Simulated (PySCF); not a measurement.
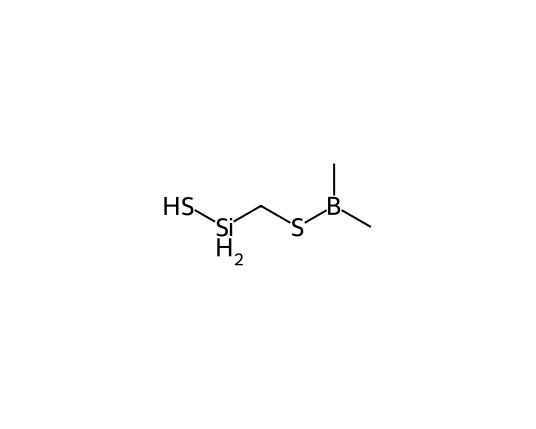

Computed geometry: GFN2-xTB optimisation. No frequency run is at hand to confirm it as a minimum. Method: CAM-B3LYP/def2-SVPD, gas phase (PySCF 2.14.0). Excitations: vertical, linear response.

Predict the main results.

The species is C₃H₁₁BS₂Si (`CB(C)SC[SiH2]S`).
- dipole moment: 0.47 D
- HOMO energy (Kohn–Sham orbital): −8.67 eV
- LUMO energy (Kohn–Sham orbital): 0.67 eV
- HOMO–LUMO gap: 9.34 eV
- mean static polarisability: 121.2 bohr³
- lowest vertical singlet excitation: 6.05 eV
- its oscillator strength: 0.012
- brightest of the 8 lowest singlets: 6.34 eV
- its oscillator strength: 0.22

The geometry is semi-empirical. Around B, Si such bond lengths and angles can be off by a tenth of an ångström or more and by several degrees, and values that hang on the shape move with them.

Run time: the TDDFT CAM-B3LYP/def2-SVPD run behind this (18 atoms in its input) took 1.9 min on one thread of Arm Neoverse N1, with a peak memory of 1.1 GiB. The host was shared with other jobs, which can slow a run.
